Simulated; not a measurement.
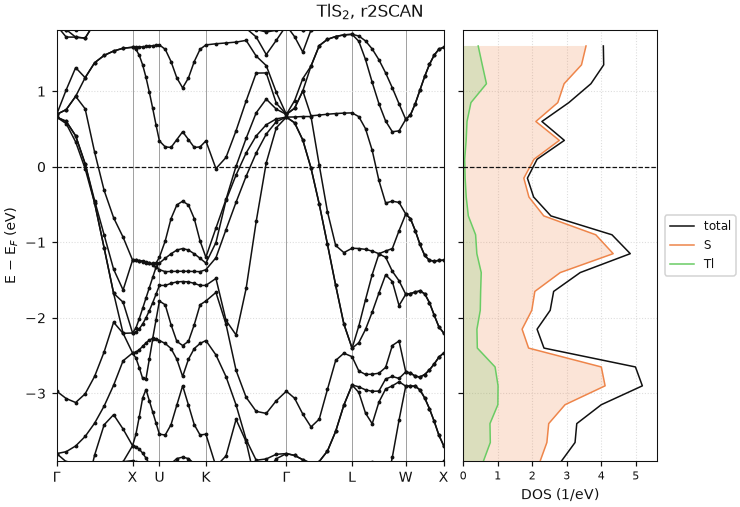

Band structure and density of states. Energies are counted from the Fermi level. The path runs straight from each named point to the next. The partial curves are projected on Löwdin-orthogonalised atomic shells.

Which Bravais lattice do the labels of the path belong to?

A face-centred cubic lattice: the path Γ–X–U–K–Γ–L–W–X runs through the special points of its Brillouin zone.

System: TlS₂, space group Fd-3m, 6 atoms in the cell, a structure borrowed from another compound.

```cif
data_structure
_symmetry_space_group_name_H-M 'P 1'
_symmetry_Int_Tables_number 1
_cell_length_a 5.5426
_cell_length_b 5.5426
_cell_length_c 5.5426
_cell_angle_alpha 60.000
_cell_angle_beta 60.000
_cell_angle_gamma 60.000
_cell_volume 120.40
loop_
_atom_site_label
_atom_site_type_symbol
_atom_site_fract_x
_atom_site_fract_y
_atom_site_fract_z
_atom_site_occupancy
Tl1 Tl 0.00000 0.00000 0.00000 1
Tl2 Tl 0.25000 0.25000 0.25000 1
S1 S 0.62500 0.62500 0.62500 1
S2 S 0.12500 0.62500 0.62500 1
S3 S 0.62500 0.62500 0.12500 1
S4 S 0.62500 0.12500 0.62500 1
```

Level of theory: DFT with r2SCAN, PAW plane waves, no spin polarisation, 6×6×6 k mesh, 500 eV cutoff, cold smearing of 0.013 eV.

Is there a gap at the Fermi level?

A metal: bands cross the Fermi level along this path.

On which lines of the path do bands cross the Fermi level?

Bands cross the Fermi level on Γ–X, K–Γ, Γ–L and L–W, and not on X–U, U–K and W–X.

The structure was built from a prototype or by substitution, so it need not be a known phase. The cell is at 5 GPa in this functional. Spin-orbit coupling is left out, which matters for Tl.

Run time: the run behind this (6 atoms in its input) needed 41 s of wall time on one thread (processor not recorded). The program was a development build.
